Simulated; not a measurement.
WH$_{2}$OCl$_{5}$F: several calculations on one system

**1. Relaxation**

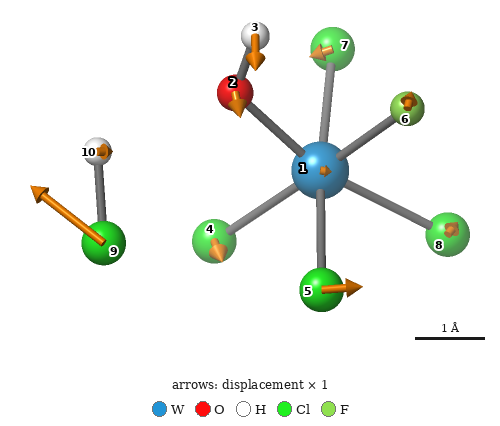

A relaxation of WH₂OCl₅F. The starting structure is drawn; orange arrows show the displacements, at their true length. The two geometries are superimposed by the best rigid fit.

Style: ball-and-stick. Shown at a tilt.

The run was meant to prepare an end point of a later path (reaction) calculation, from a guessed geometry; whether the relaxed structure still is that end point isn't judged here.

Level of theory: RKS PBE/def2-SVP. (no spin polarisation; force threshold 0.03 eV/Å; at most 50 steps)

> Atoms of which element are displaced furthest, and by how much?

Chlorine: up to 1.41 Å, against 0.65 Å for hydrogen.

> What happened in the run?

Over 24 accepted moves (27 points after the start) the energy falls by 0.377 eV. Largest force component: 1.1 eV/Å at the start, 0.023 eV/Å at the end. The line search rejected the trial steps at points 9, 15, 18 of the run, counted from 0. The forces were under the threshold at step 21 (counted from 0), but the run went on from there. Cl9 moves most after the best rigid fit: 1.41 Å. By element the largest moves are Cl 1.41 Å, H 0.65 Å, O 0.42 Å, F 0.32 Å, W 0.17 Å. Some distances before and after: W1–Cl7 2.356 → 2.328 Å, Cl9–H10 1.334 → 1.311 Å, W1–Cl5 2.304 → 2.327 Å, W1–Cl8 2.324 → 2.313 Å. Bond angles that change, for instance: O2–W1–Cl4 97.0° → 90.7°, Cl4–W1–F6 178.7° → 173.3°, O2–W1–Cl8 166.0° → 171.2°. Cost: 97 s on 4 threads of Arm Neoverse V2 (shared host), peak memory 0.28 GiB.

Limits of the set-up: the start holds two separate molecules, 2.2 Å apart at their closest, whose relative position is a soft coordinate and is computed without a dispersion correction.

**2. Relaxation**

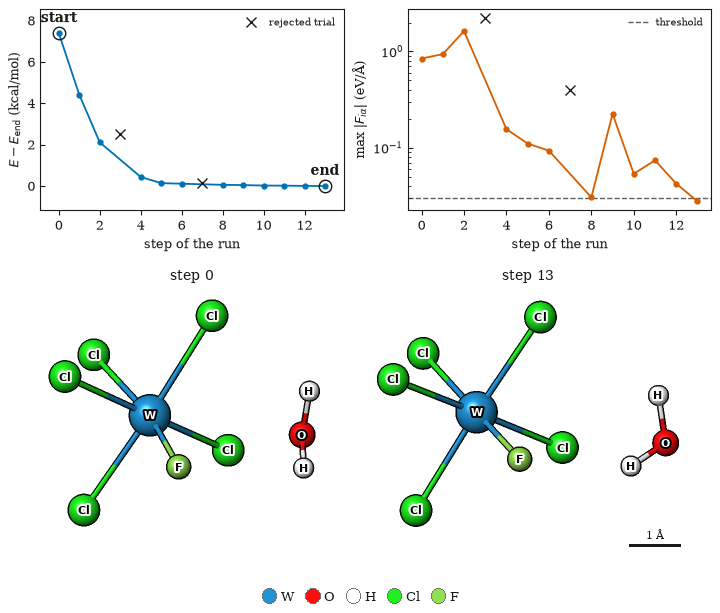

First and last geometry of a relaxation of WH2OCl5F, with the history of the run. The picture is a ball-and-stick view, seen at a tilt.

The run was meant to prepare an end point of a later path (reaction) calculation, from a guessed geometry; whether the relaxed structure still is that end point isn't judged here.

These are results of RKS PBE/def2-SVP, not measurements.

The input:
```yaml
crystal:
  periodic: [false, false, false]
  atoms:
    - { symbol: W, position_ang: [0.482595, 0.345172, -0.339307] }
    - { symbol: O, position_ang: [-0.310098, -0.368428, 2.634921] }
    - { symbol: H, position_ang: [-1.266799, -0.219031, 2.753552] }
    - { symbol: Cl, position_ang: [2.410138, 0.231038, -1.635396] }
    - { symbol: Cl, position_ang: [0.176415, 2.487041, -1.237071] }
    - { symbol: F, position_ang: [-1.201553, 0.629526, 0.440521] }
    - { symbol: Cl, position_ang: [0.905945, -1.776433, 0.425067] }
    - { symbol: Cl, position_ang: [-0.717654, -0.579569, -2.111663] }
    - { symbol: Cl, position_ang: [1.745259, 1.366485, 1.392983] }
    - { symbol: H, position_ang: [0.093251, 0.401999, 3.107894] }
basis:
  gaussian: { orbitals: def2-SVP }
hamiltonian:
  xc: pbe
relax:
  f_tol: 0.03
  max_steps: 50
output:
  orbitals: {}
```

Command:
```bash
dft run input.yaml --threads 4 --pin off --max-ram 5120MiB --backend cpu --events-out ev --progress --plain --runs-dir out
```

Q: What do the curves and the structures tell?

A: It converged. After 11 accepted moves (13 points after the start) the energy has fallen by 7.39 kcal/mol. The largest force component goes from 0.84 to 0.028 eV/Å. The line search rejected the trial steps at points 3, 7 of the run, counted from 0. O2 moves most after the best rigid fit: 0.60 Å. By element the largest moves are O 0.60 Å, H 0.27 Å, F 0.21 Å, W 0.20 Å, Cl 0.16 Å. Near-neighbour distances that change, for instance: W1–O2 3.160 → 3.954 Å, W1–Cl9 2.374 → 2.330 Å, W1–Cl4 2.326 → 2.301 Å, W1–F6 1.878 → 1.897 Å. Bond angles that change, for instance: F6–W1–Cl7 99.6° → 88.9°, Cl4–W1–F6 169.2° → 178.5°, F6–W1–Cl9 96.2° → 87.7°. Cost: 55 s on 4 threads of Arm Neoverse V2, on a shared host, peak memory 0.28 GiB.

```csv
step,"E − E(0), kcal/mol","largest force component, eV/Å",note
0,0.00,0.8450,
1,-2.98,0.9388,
2,-5.28,1.6280,
3,-4.87,2.2339,rejected
4,-6.95,0.1555,
5,-7.25,0.1103,
6,-7.28,0.0931,
7,-7.23,0.4022,rejected
8,-7.34,0.0304,
9,-7.35,0.2252,
10,-7.37,0.0535,
11,-7.38,0.0738,
12,-7.39,0.0422,
13,-7.39,0.0277,
```

Limits of the set-up: the start holds two separate molecules, 2.5 Å apart at their closest, whose relative position is a soft coordinate and is computed without a dispersion correction.

**3. Path**

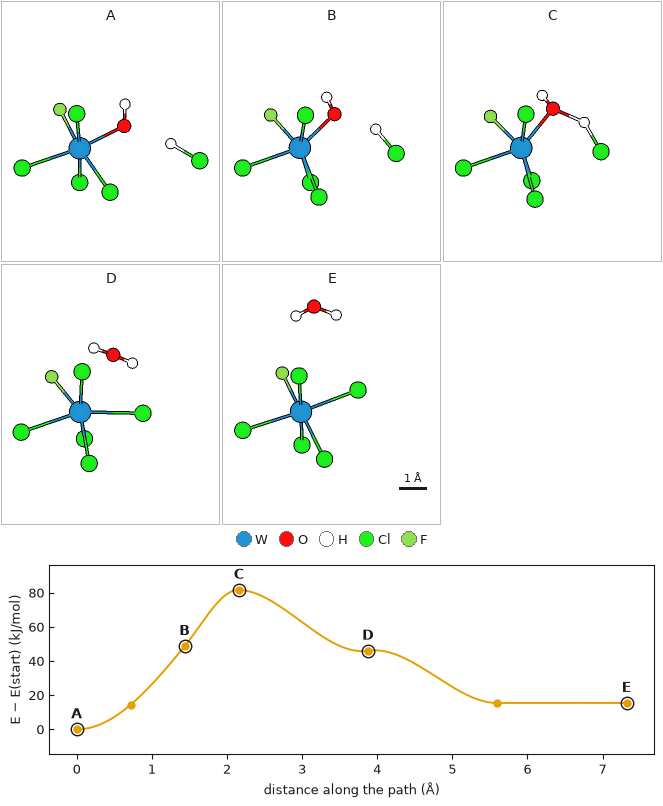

NEB run on WH2OCl5F. Images are numbered from 0 (start) to 6 (end). Frames A to E are images 0, 2, 3, 4, 6. Style: ball-and-stick. Shown at a tilt.

Method: RKS PBE/def2-SVP. Settings: 5 movable images; climbing image; force threshold 0.05 eV/Å; iteration limit 60; starting path through a guess of the saddle point.

> Read off the barrier and say what moves.

Breaking: Cl–H (1.31 → 2.92 Å), O–W (1.92 → 3.95 Å). Forming: H–O (1.91 → 0.98 Å), Cl–W (4.51 → 2.33 Å). The energy climbs by 81.7 kJ/mol to image 3 and then falls by 66.3 kJ/mol, so the end point sits at +15.4 kJ/mol. The band converged in 33 iterations, with a climbing image at the top. At the top, the vibrational analysis gives one imaginary mode (505i cm⁻¹), as a transition state must have.

The run took 9.7 min on 4 threads of Arm Neoverse V2 (shared host), peak memory 0.31 GiB.
